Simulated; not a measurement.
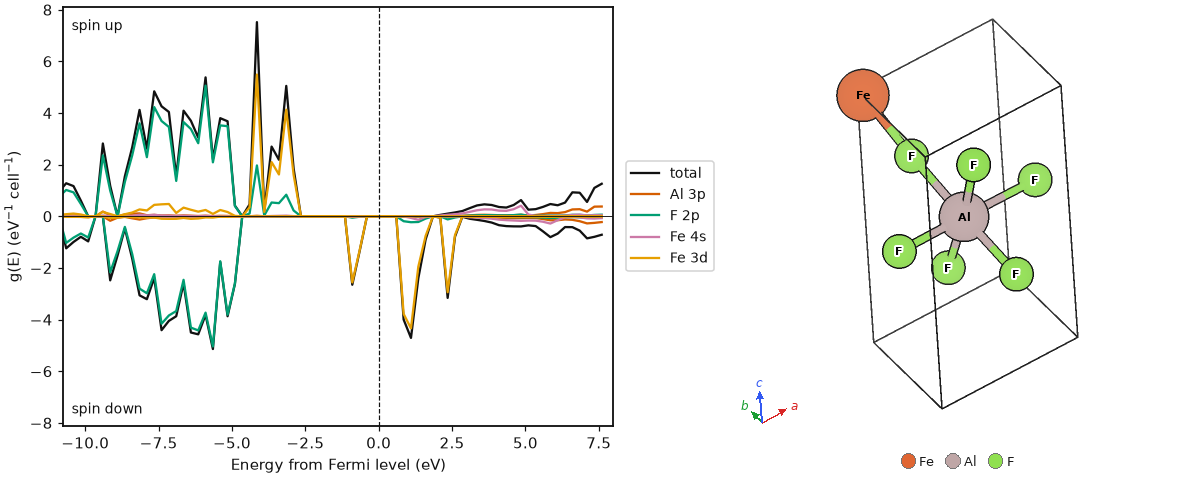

Describe the figure.

Density of states of AlFeF₅, space group P1, 7 atoms in the cell, a distorted cell, beside the structure. DFT with r2SCAN, PAW plane waves, spin-polarised, 6×4×4 k mesh, 500 eV cutoff. Energies are counted from the Fermi level. The partial curves are projected on Löwdin-orthogonalised atomic shells. Spin-down states are drawn negative.

There is a gap; over the k points computed it is 1.53 eV. By projected weight, the top eV of the valence band is Fe 3d almost alone; the bottom eV of the conduction band is Fe 3d almost alone. Both edges come from the same d shell, so this is a d–d gap. The two spin channels differ: the cell has a net moment of 4.0 μB, with spin up in the majority. Over the range shown, the centre of the Fe 3d weight lies 1.9 eV below the Fermi level, and about 60 % of the shell is filled. The centres of the two spins are 5.0 eV apart (the exchange splitting).

Gaps of Fe, Co and Ni magnets come out somewhat low on these PAW datasets.

The run behind this (7 atoms in its input) took 78 s of wall time on one thread (processor not recorded). The program was a development build.
